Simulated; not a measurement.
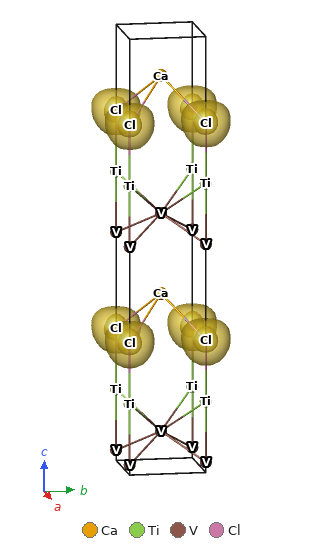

*CaTiV$_{2}$Cl. Isosurface of the ELF at 0.8 (yellow), seen slightly off an axis. Core shells and regions of very low density are left out. Sticks mark near contacts.*

Space group P4mm; a generated structure, not necessarily the stable one; the program warned that a starting moment wasn't kept; spin-polarised.

Level of theory: DFT PBE, scalar-relativistic, plane waves, PAW.

In a PAW calculation such maps are meaningful between the atoms, not at the nuclei.

```
CELL_PARAMETERS angstrom
3.23508 0.00000 0.00000
0.00000 3.23508 0.00000
0.00000 0.00000 18.56809
ATOMIC_POSITIONS crystal
Ca 0.50000 0.50000 0.39678
Ti 0.00000 0.00000 0.16345
V 0.00000 0.00000 0.02357
V 0.50000 0.50000 0.08121
Cl 0.00000 0.00000 0.30291
Ca 0.50000 0.50000 0.89678
Ti 0.00000 0.00000 0.66345
V 0.00000 0.00000 0.52357
V 0.50000 0.50000 0.58121
Cl 0.00000 0.00000 0.80291
```

Q: Describe the localisation domains.

A: The ELF exceeds this value in two regions wrapped around Cl (the valence shell of each), counted in one cell of 10 atoms. Regions shared between cells count once.

Values along some short contacts:
V–V (2.53 Å): the ELF is about 0.25 at the midpoint: no localised pair shows between them. Ti–Cl (2.59 Å): the ELF peaks at about 0.90 in the valence shell of Cl, 0.9 Å from its nucleus, and is about 0.35 at the midpoint.

Cost: the PBE cell relaxation behind this (10 atoms in its input) took 2.8 min of wall time on one thread of AMD EPYC 9R45 (Zen 5), with a peak memory of 1.1 GiB. Command: `dft run input.yaml --threads 1 --pin off --max-ram 2560MiB --backend cpu --events-out ev --progress --plain --runs-dir out`. The host was shared, and the program was a development build.
